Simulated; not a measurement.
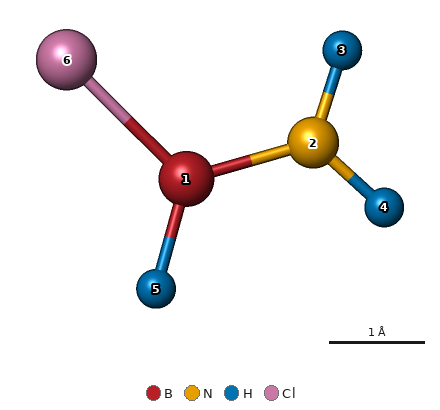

The input geometry (ball-and-stick view, seen on its broad side; atoms are numbered from 1 in the order of the input). Bond lengths as drawn: B–Cl 1.79 Å, B–H 1.20 Å, B–N 1.40 Å and H–N 1.02 Å.

**BNH3Cl: molecular dynamics (part 1 of 5)**

The run: molecular dynamics of BNH3Cl. Method and program: RKS PBE-D4/6-31G*.

It belongs to a series of runs on one base structure; here: dynamics from the start. Figures and captions count atoms from 1; the log counts them from 0 in places.

The program's output
```
Engine: dft, x86_64-unknown-linux-gnu
Functional definition: PBE
  parameter kappa = 0.804
  parameter beta = 0.06672455060314922
  exchange = pbe_x(kappa = kappa, mu = beta*pi^2/3)
  correlation = pbe_c(beta = beta)
684 factors; their error is unknown
mean field evaluation 1: about -14725.3977 eV, gradient 5.4e1 eV
mean field evaluation 2: about -14706.5517 eV, gradient 9.9e1 eV
mean field evaluation 4: about -14731.3229 eV, gradient 4.6e0 eV
mean field evaluation 8: about -14731.3469 eV, gradient 2.1e-1 eV
mean field -14731.34702873 eV, -541.3670180400 hartree, gradient 6.1e-5 eV, S^2 0.000000; 0 other end points of the search recorded, 0 dependent functions left out
the calculation of the forces begins
reference -14731.34705190 eV, -541.3670188916 hartree; 16, 16 occupied and 39, 39 virtual orbitals, 684 factors
md step     0: t =     0.00 fs  T =   250.0 K  F+E_penalty+E_count = -14731.43041136 eV  E_kin = 0.193890 eV  (24 SCF iters)
these checks for a lower state are left out or cut short: starts, cluster_reference, orbital_swaps, neighbouring_geometries, increment
684 factors; their error is unknown
mean field evaluation 16: about -14731.3700 eV, gradient 8.6e-1 eV
mean field -14731.34015938 eV, -541.3667655963 hartree, gradient 2.1e-5 eV, S^2 0.000000; 0 other end points of the search recorded, 0 dependent functions left out
the calculation of the forces begins
reference -14731.34018256 eV, -541.3667664480 hartree; 16, 16 occupied and 39, 39 virtual orbitals, 684 factors
md step     1: t =     0.50 fs  T =   234.2 K  F+E_penalty+E_count = -14731.42356273 eV  E_kin = 0.181615 eV  (28 SCF iters, 3 dispersion substeps)
[... from here on the SCF iterations and repeated set-up lines of each step are left out, up to the last step ...]
md step     2: t =     1.00 fs  T =   219.6 K  F+E_penalty+E_count = -14731.40578473 eV  E_kin = 0.170328 eV  (28 SCF iters, 3 dispersion substeps)
md step     3: t =     1.50 fs  T =   189.3 K  F+E_penalty+E_count = -14731.38502792 eV  E_kin = 0.146848 eV  (28 SCF iters, 3 dispersion substeps)
md step     4: t =     2.00 fs  T =   173.0 K  F+E_penalty+E_count = -14731.36841635 eV  E_kin = 0.134183 eV  (28 SCF iters, 3 dispersion substeps)
md step     5: t =     2.50 fs  T =   145.2 K  F+E_penalty+E_count = -14731.35882962 eV  E_kin = 0.112585 eV  (28 SCF iters, 3 dispersion substeps)
md step     6: t =     3.00 fs  T =   124.0 K  F+E_penalty+E_count = -14731.35749464 eV  E_kin = 0.096163 eV  (28 SCF iters, 3 dispersion substeps)
md step     7: t =     3.50 fs  T =   107.6 K  F+E_penalty+E_count = -14731.36040258 eV  E_kin = 0.083439 eV  (28 SCF iters, 3 dispersion substeps)
md step     8: t =     4.00 fs  T =    97.1 K  F+E_penalty+E_count = -14731.36254818 eV  E_kin = 0.075271 eV  (28 SCF iters, 3 dispersion substeps)
md step     9: t =     4.50 fs  T =    97.4 K  F+E_penalty+E_count = -14731.36032042 eV  E_kin = 0.075527 eV  (28 SCF iters, 3 dispersion substeps)
md step    10: t =     5.00 fs  T =    94.5 K  F+E_penalty+E_count = -14731.35208860 eV  E_kin = 0.073321 eV  (28 SCF iters, 3 dispersion substeps)
md step    11: t =     5.50 fs  T =    61.8 K  F+E_penalty+E_count = -14731.34002026 eV  E_kin = 0.047925 eV  (28 SCF iters, 3 dispersion substeps)
md step    12: t =     6.00 fs  T =    54.0 K  F+E_penalty+E_count = -14731.32876075 eV  E_kin = 0.041887 eV  (28 SCF iters, 3 dispersion substeps)
md step    13: t =     6.50 fs  T =    46.9 K  F+E_penalty+E_count = -14731.32157868 eV  E_kin = 0.036395 eV  (28 SCF iters, 3 dispersion substeps)
md step    14: t =     7.00 fs  T =    68.6 K  F+E_penalty+E_count = -14731.32420836 eV  E_kin = 0.053242 eV  (28 SCF iters, 3 dispersion substeps)
md step    15: t =     7.50 fs  T =    96.0 K  F+E_penalty+E_count = -14731.33830097 eV  E_kin = 0.074429 eV  (28 SCF iters, 3 dispersion substeps)
md step    16: t =     8.00 fs  T =   107.7 K  F+E_penalty+E_count = -14731.35736462 eV  E_kin = 0.083539 eV  (28 SCF iters, 3 dispersion substeps)
md step    17: t =     8.50 fs  T =   122.9 K  F+E_penalty+E_count = -14731.37468617 eV  E_kin = 0.095317 eV  (24 SCF iters, 3 dispersion substeps)
md step    18: t =     9.00 fs  T =   124.2 K  F+E_penalty+E_count = -14731.38564227 eV  E_kin = 0.096289 eV  (28 SCF iters, 3 dispersion substeps)
md step    19: t =     9.50 fs  T =   130.0 K  F+E_penalty+E_count = -14731.38903234 eV  E_kin = 0.100784 eV  (28 SCF iters, 3 dispersion substeps)
md step    20: t =    10.00 fs  T =   119.7 K  F+E_penalty+E_count = -14731.38625247 eV  E_kin = 0.092866 eV  (28 SCF iters, 3 dispersion substeps)
md step    21: t =    10.50 fs  T =   114.5 K  F+E_penalty+E_count = -14731.37994506 eV  E_kin = 0.088774 eV  (28 SCF iters, 3 dispersion substeps)
md step    22: t =    11.00 fs  T =   111.8 K  F+E_penalty+E_count = -14731.37349066 eV  E_kin = 0.086672 eV  (28 SCF iters, 3 dispersion substeps)
md step    23: t =    11.50 fs  T =   110.5 K  F+E_penalty+E_count = -14731.37164427 eV  E_kin = 0.085698 eV  (29 SCF iters, 3 dispersion substeps)
md step    24: t =    12.00 fs  T =   117.7 K  F+E_penalty+E_count = -14731.37518589 eV  E_kin = 0.091318 eV  (29 SCF iters, 3 dispersion substeps)
md step    25: t =    12.50 fs  T =   131.1 K  F+E_penalty+E_count = -14731.38210451 eV  E_kin = 0.101699 eV  (29 SCF iters, 3 dispersion substeps)
md step    26: t =    13.00 fs  T =   146.8 K  F+E_penalty+E_count = -14731.38897087 eV  E_kin = 0.113873 eV  (29 SCF iters, 3 dispersion substeps)
md step    27: t =    13.50 fs  T =   150.9 K  F+E_penalty+E_count = -14731.39327403 eV  E_kin = 0.117065 eV  (28 SCF iters, 3 dispersion substeps)
md step    28: t =    14.00 fs  T =   145.6 K  F+E_penalty+E_count = -14731.39317006 eV  E_kin = 0.112954 eV  (29 SCF iters, 3 dispersion substeps)
md step    29: t =    14.50 fs  T =   144.6 K  F+E_penalty+E_count = -14731.38653484 eV  E_kin = 0.112146 eV  (29 SCF iters, 3 dispersion substeps)
md step    30: t =    15.00 fs  T =   142.6 K  F+E_penalty+E_count = -14731.37357552 eV  E_kin = 0.110604 eV  (29 SCF iters, 3 dispersion substeps)
md step    31: t =    15.50 fs  T =   120.0 K  F+E_penalty+E_count = -14731.35803911 eV  E_kin = 0.093053 eV  (29 SCF iters, 3 dispersion substeps)
md step    32: t =    16.00 fs  T =   112.8 K  F+E_penalty+E_count = -14731.34417181 eV  E_kin = 0.087499 eV  (29 SCF iters, 3 dispersion substeps)
md step    33: t =    16.50 fs  T =   105.1 K  F+E_penalty+E_count = -14731.33483921 eV  E_kin = 0.081534 eV  (29 SCF iters, 3 dispersion substeps)
md step    34: t =    17.00 fs  T =    96.7 K  F+E_penalty+E_count = -14731.33422182 eV  E_kin = 0.074972 eV  (25 SCF iters, 3 dispersion substeps)
md step    35: t =    17.50 fs  T =   102.9 K  F+E_penalty+E_count = -14731.34333355 eV  E_kin = 0.079798 eV  (29 SCF iters, 3 dispersion substeps)
md step    36: t =    18.00 fs  T =   121.1 K  F+E_penalty+E_count = -14731.35614410 eV  E_kin = 0.093951 eV  (29 SCF iters, 3 dispersion substeps)
md step    37: t =    18.50 fs  T =   126.3 K  F+E_penalty+E_count = -14731.36519286 eV  E_kin = 0.097980 eV  (29 SCF iters, 3 dispersion substeps)
md step    38: t =    19.00 fs  T =   123.7 K  F+E_penalty+E_count = -14731.36771268 eV  E_kin = 0.095911 eV  (29 SCF iters, 3 dispersion substeps)
md step    39: t =    19.50 fs  T =   122.4 K  F+E_penalty+E_count = -14731.36382865 eV  E_kin = 0.094915 eV  (28 SCF iters, 3 dispersion substeps)
md step    40: t =    20.00 fs  T =   102.7 K  F+E_penalty+E_count = -14731.35637073 eV  E_kin = 0.079622 eV  (29 SCF iters, 3 dispersion substeps)
md step    41: t =    20.50 fs  T =   111.1 K  F+E_penalty+E_count = -14731.35076521 eV  E_kin = 0.086161 eV  (29 SCF iters, 3 dispersion substeps)
md step    42: t =    21.00 fs  T =   114.3 K  F+E_penalty+E_count = -14731.35187660 eV  E_kin = 0.088685 eV  (29 SCF iters, 3 dispersion substeps)
md step    43: t =    21.50 fs  T =   127.7 K  F+E_penalty+E_count = -14731.36147978 eV  E_kin = 0.099005 eV  (29 SCF iters, 3 dispersion substeps)
md step    44: t =    22.00 fs  T =   150.0 K  F+E_penalty+E_count = -14731.37659537 eV  E_kin = 0.116334 eV  (29 SCF iters, 3 dispersion substeps)
md step    45: t =    22.50 fs  T =   169.9 K  F+E_penalty+E_count = -14731.39228512 eV  E_kin = 0.131798 eV  (29 SCF iters, 3 dispersion substeps)
md step    46: t =    23.00 fs  T =   165.6 K  F+E_penalty+E_count = -14731.40254365 eV  E_kin = 0.128430 eV  (28 SCF iters, 3 dispersion substeps)
md step    47: t =    23.50 fs  T =   151.1 K  F+E_penalty+E_count = -14731.40362140 eV  E_kin = 0.117177 eV  (27 SCF iters, 3 dispersion substeps)
md step    48: t =    24.00 fs  T =   142.0 K  F+E_penalty+E_count = -14731.39624542 eV  E_kin = 0.110138 eV  (27 SCF iters, 3 dispersion substeps)
md step    49: t =    24.50 fs  T =   138.2 K  F+E_penalty+E_count = -14731.38309526 eV  E_kin = 0.107153 eV  (29 SCF iters, 3 dispersion substeps)
md step    50: t =    25.00 fs  T =   107.8 K  F+E_penalty+E_count = -14731.36871575 eV  E_kin = 0.083629 eV  (29 SCF iters, 3 dispersion substeps)
md step    51: t =    25.50 fs  T =    95.6 K  F+E_penalty+E_count = -14731.35891890 eV  E_kin = 0.074119 eV  (29 SCF iters, 3 dispersion substeps)
md step    52: t =    26.00 fs  T =    99.3 K  F+E_penalty+E_count = -14731.35553015 eV  E_kin = 0.077011 eV  (25 SCF iters, 3 dispersion substeps)
md step    53: t =    26.50 fs  T =    89.2 K  F+E_penalty+E_count = -14731.35792863 eV  E_kin = 0.069146 eV  (29 SCF iters, 3 dispersion substeps)
md step    54: t =    27.00 fs  T =    92.6 K  F+E_penalty+E_count = -14731.36570528 eV  E_kin = 0.071817 eV  (28 SCF iters, 3 dispersion substeps)
md step    55: t =    27.50 fs  T =   111.8 K  F+E_penalty+E_count = -14731.37404777 eV  E_kin = 0.086712 eV  (28 SCF iters, 3 dispersion substeps)
md step    56: t =    28.00 fs  T =   116.3 K  F+E_penalty+E_count = -14731.37822017 eV  E_kin = 0.090193 eV  (28 SCF iters, 3 dispersion substeps)
md step    57: t =    28.50 fs  T =   114.1 K  F+E_penalty+E_count = -14731.37650876 eV  E_kin = 0.088498 eV  (28 SCF iters, 3 dispersion substeps)
md step    58: t =    29.00 fs  T =   103.4 K  F+E_penalty+E_count = -14731.36834957 eV  E_kin = 0.080165 eV  (26 SCF iters, 3 dispersion substeps)
md step    59: t =    29.50 fs  T =    88.5 K  F+E_penalty+E_count = -14731.35629164 eV  E_kin = 0.068627 eV  (27 SCF iters, 3 dispersion substeps)
md step    60: t =    30.00 fs  T =    68.9 K  F+E_penalty+E_count = -14731.34610307 eV  E_kin = 0.053399 eV  (28 SCF iters, 3 dispersion substeps)
md step    61: t =    30.50 fs  T =    65.9 K  F+E_penalty+E_count = -14731.34404638 eV  E_kin = 0.051072 eV  (28 SCF iters, 3 dispersion substeps)
md step    62: t =    31.00 fs  T =    78.0 K  F+E_penalty+E_count = -14731.34961016 eV  E_kin = 0.060481 eV  (27 SCF iters, 3 dispersion substeps)
md step    63: t =    31.50 fs  T =    96.3 K  F+E_penalty+E_count = -14731.35719650 eV  E_kin = 0.074716 eV  (28 SCF iters, 3 dispersion substeps)
md step    64: t =    32.00 fs  T =    96.9 K  F+E_penalty+E_count = -14731.36248176 eV  E_kin = 0.075116 eV  (27 SCF iters, 3 dispersion substeps)
md step    65: t =    32.50 fs  T =    97.6 K  F+E_penalty+E_count = -14731.36362345 eV  E_kin = 0.075687 eV  (28 SCF iters, 3 dispersion substeps)
md step    66: t =    33.00 fs  T =   100.3 K  F+E_penalty+E_count = -14731.36008393 eV  E_kin = 0.077774 eV  (29 SCF iters, 3 dispersion substeps)
md step    67: t =    33.50 fs  T =   105.7 K  F+E_penalty+E_count = -14731.35284078 eV  E_kin = 0.081959 eV  (28 SCF iters, 3 dispersion substeps)
md step    68: t =    34.00 fs  T =   110.2 K  F+E_penalty+E_count = -14731.34289235 eV  E_kin = 0.085483 eV  (28 SCF iters, 3 dispersion substeps)
md step    69: t =    34.50 fs  T =   105.3 K  F+E_penalty+E_count = -14731.33187742 eV  E_kin = 0.081662 eV  (28 SCF iters, 3 dispersion substeps)
md step    70: t =    35.00 fs  T =   100.7 K  F+E_penalty+E_count = -14731.32512626 eV  E_kin = 0.078067 eV  (25 SCF iters, 3 dispersion substeps)
md step    71: t =    35.50 fs  T =   112.4 K  F+E_penalty+E_count = -14731.32496734 eV  E_kin = 0.087178 eV  (28 SCF iters, 3 dispersion substeps)
md step    72: t =    36.00 fs  T =   116.5 K  F+E_penalty+E_count = -14731.32927811 eV  E_kin = 0.090315 eV  (28 SCF iters, 3 dispersion substeps)
md step    73: t =    36.50 fs  T =   142.0 K  F+E_penalty+E_count = -14731.33524129 eV  E_kin = 0.110139 eV  (28 SCF iters, 3 dispersion substeps)
md step    74: t =    37.00 fs  T =   160.7 K  F+E_penalty+E_count = -14731.33762830 eV  E_kin = 0.124608 eV  (28 SCF iters, 3 dispersion substeps)
md step    75: t =    37.50 fs  T =   167.3 K  F+E_penalty+E_count = -14731.33421193 eV  E_kin = 0.129775 eV  (28 SCF iters, 3 dispersion substeps)
md step    76: t =    38.00 fs  T =   165.4 K  F+E_penalty+E_count = -14731.32701413 eV  E_kin = 0.128259 eV  (28 SCF iters, 3 dispersion substeps)
md step    77: t =    38.50 fs  T =   171.0 K  F+E_penalty+E_count = -14731.31742532 eV  E_kin = 0.132643 eV  (29 SCF iters, 3 dispersion substeps)
md step    78: t =    39.00 fs  T =   146.2 K  F+E_penalty+E_count = -14731.30729523 eV  E_kin = 0.113389 eV  (29 SCF iters, 3 dispersion substeps)
md step    79: t =    39.50 fs  T =   136.8 K  F+E_penalty+E_count = -14731.30040345 eV  E_kin = 0.106132 eV  (30 SCF iters, 3 dispersion substeps)
md step    80: t =    40.00 fs  T =   135.5 K  F+E_penalty+E_count = -14731.30056414 eV  E_kin = 0.105105 eV  (29 SCF iters, 3 dispersion substeps)
md step    81: t =    40.50 fs  T =   138.8 K  F+E_penalty+E_count = -14731.30890937 eV  E_kin = 0.107611 eV  (29 SCF iters, 3 dispersion substeps)
md step    82: t =    41.00 fs  T =   167.6 K  F+E_penalty+E_count = -14731.32623012 eV  E_kin = 0.129967 eV  (28 SCF iters, 3 dispersion substeps)
md step    83: t =    41.50 fs  T =   206.4 K  F+E_penalty+E_count = -14731.34803483 eV  E_kin = 0.160077 eV  (28 SCF iters, 3 dispersion substeps)
md step    84: t =    42.00 fs  T =   233.6 K  F+E_penalty+E_count = -14731.36570706 eV  E_kin = 0.181149 eV  (28 SCF iters, 3 dispersion substeps)
md step    85: t =    42.50 fs  T =   249.7 K  F+E_penalty+E_count = -14731.37434554 eV  E_kin = 0.193674 eV  (28 SCF iters, 3 dispersion substeps)
md step    86: t =    43.00 fs  T =   254.4 K  F+E_penalty+E_count = -14731.37375631 eV  E_kin = 0.197275 eV  (28 SCF iters, 3 dispersion substeps)
md step    87: t =    43.50 fs  T =   249.6 K  F+E_penalty+E_count = -14731.36776713 eV  E_kin = 0.193600 eV  (28 SCF iters, 3 dispersion substeps)
md step    88: t =    44.00 fs  T =   227.9 K  F+E_penalty+E_count = -14731.36053684 eV  E_kin = 0.176771 eV  (25 SCF iters, 3 dispersion substeps)
md step    89: t =    44.50 fs  T =   224.7 K  F+E_penalty+E_count = -14731.35475716 eV  E_kin = 0.174252 eV  (29 SCF iters, 3 dispersion substeps)
md step    90: t =    45.00 fs  T =   234.6 K  F+E_penalty+E_count = -14731.35047293 eV  E_kin = 0.181915 eV  (29 SCF iters, 3 dispersion substeps)
md step    91: t =    45.50 fs  T =   214.5 K  F+E_penalty+E_count = -14731.34564309 eV  E_kin = 0.166375 eV  (28 SCF iters, 3 dispersion substeps)
md step    92: t =    46.00 fs  T =   223.3 K  F+E_penalty+E_count = -14731.33894571 eV  E_kin = 0.173208 eV  (29 SCF iters, 3 dispersion substeps)
md step    93: t =    46.50 fs  T =   220.4 K  F+E_penalty+E_count = -14731.32944637 eV  E_kin = 0.170897 eV  (28 SCF iters, 3 dispersion substeps)
md step    94: t =    47.00 fs  T =   198.4 K  F+E_penalty+E_count = -14731.31875071 eV  E_kin = 0.153840 eV  (29 SCF iters, 3 dispersion substeps)
md step    95: t =    47.50 fs  T =   187.5 K  F+E_penalty+E_count = -14731.30916768 eV  E_kin = 0.145449 eV  (29 SCF iters, 3 dispersion substeps)
md step    96: t =    48.00 fs  T =   179.6 K  F+E_penalty+E_count = -14731.30098277 eV  E_kin = 0.139261 eV  (29 SCF iters, 3 dispersion substeps)
md step    97: t =    48.50 fs  T =   178.5 K  F+E_penalty+E_count = -14731.29499355 eV  E_kin = 0.138430 eV  (29 SCF iters, 3 dispersion substeps)
md step    98: t =    49.00 fs  T =   178.8 K  F+E_penalty+E_count = -14731.29148579 eV  E_kin = 0.138656 eV  (28 SCF iters, 3 dispersion substeps)
md step    99: t =    49.50 fs  T =   177.9 K  F+E_penalty+E_count = -14731.29052801 eV  E_kin = 0.137992 eV  (27 SCF iters, 3 dispersion substeps)
md step   100: t =    50.00 fs  T =   161.9 K  F+E_penalty+E_count = -14731.28998858 eV  E_kin = 0.125577 eV  (27 SCF iters, 3 dispersion substeps)
md step   101: t =    50.50 fs  T =   169.6 K  F+E_penalty+E_count = -14731.28518958 eV  E_kin = 0.131568 eV  (27 SCF iters, 3 dispersion substeps)
md step   102: t =    51.00 fs  T =   152.1 K  F+E_penalty+E_count = -14731.27390937 eV  E_kin = 0.117952 eV  (26 SCF iters, 3 dispersion substeps)
md step   103: t =    51.50 fs  T =   123.1 K  F+E_penalty+E_count = -14731.25880656 eV  E_kin = 0.095474 eV  (27 SCF iters, 3 dispersion substeps)
md step   104: t =    52.00 fs  T =   104.5 K  F+E_penalty+E_count = -14731.24534415 eV  E_kin = 0.081045 eV  (27 SCF iters, 3 dispersion substeps)
md step   105: t =    52.50 fs  T =   110.3 K  F+E_penalty+E_count = -14731.23981946 eV  E_kin = 0.085577 eV  (27 SCF iters, 3 dispersion substeps)
md step   106: t =    53.00 fs  T =   119.3 K  F+E_penalty+E_count = -14731.24427984 eV  E_kin = 0.092492 eV  (25 SCF iters, 3 dispersion substeps)
md step   107: t =    53.50 fs  T =   123.7 K  F+E_penalty+E_count = -14731.25763902 eV  E_kin = 0.095937 eV  (28 SCF iters, 3 dispersion substeps)
md step   108: t =    54.00 fs  T =   144.6 K  F+E_penalty+E_count = -14731.27340832 eV  E_kin = 0.112171 eV  (28 SCF iters, 3 dispersion substeps)
md step   109: t =    54.50 fs  T =   167.1 K  F+E_penalty+E_count = -14731.28588148 eV  E_kin = 0.129585 eV  (28 SCF iters, 3 dispersion substeps)
md step   110: t =    55.00 fs  T =   165.3 K  F+E_penalty+E_count = -14731.29122598 eV  E_kin = 0.128173 eV  (27 SCF iters, 3 dispersion substeps)
md step   111: t =    55.50 fs  T =   155.4 K  F+E_penalty+E_count = -14731.28972650 eV  E_kin = 0.120503 eV  (28 SCF iters, 3 dispersion substeps)
md step   112: t =    56.00 fs  T =   146.7 K  F+E_penalty+E_count = -14731.28471600 eV  E_kin = 0.113808 eV  (27 SCF iters, 3 dispersion substeps)
md step   113: t =    56.50 fs  T =   142.9 K  F+E_penalty+E_count = -14731.28001056 eV  E_kin = 0.110830 eV  (28 SCF iters, 3 dispersion substeps)
md step   114: t =    57.00 fs  T =   140.4 K  F+E_penalty+E_count = -14731.27982581 eV  E_kin = 0.108877 eV  (27 SCF iters, 3 dispersion substeps)
md step   115: t =    57.50 fs  T =   149.2 K  F+E_penalty+E_count = -14731.28531159 eV  E_kin = 0.115697 eV  (28 SCF iters, 3 dispersion substeps)
md step   116: t =    58.00 fs  T =   150.0 K  F+E_penalty+E_count = -14731.29645596 eV  E_kin = 0.116357 eV  (28 SCF iters, 3 dispersion substeps)
md step   117: t =    58.50 fs  T =   192.5 K  F+E_penalty+E_count = -14731.31167587 eV  E_kin = 0.149313 eV  (28 SCF iters, 3 dispersion substeps)
md step   118: t =    59.00 fs  T =   228.0 K  F+E_penalty+E_count = -14731.32720869 eV  E_kin = 0.176850 eV  (28 SCF iters, 3 dispersion substeps)
```

Cost: the PBE-D4/6-31G* dynamics run behind this (6 atoms in its input) took 2.2 min of wall time on one thread of Intel Xeon 6975P-C (Granite Rapids), with a peak memory of 0.11 GiB. Launch command: `dft run input.yaml --threads 1 --pin off --max-ram 2048MiB --backend cpu --events-out ev --progress --plain --runs-dir out`. The host was shared, and the program was a development build.
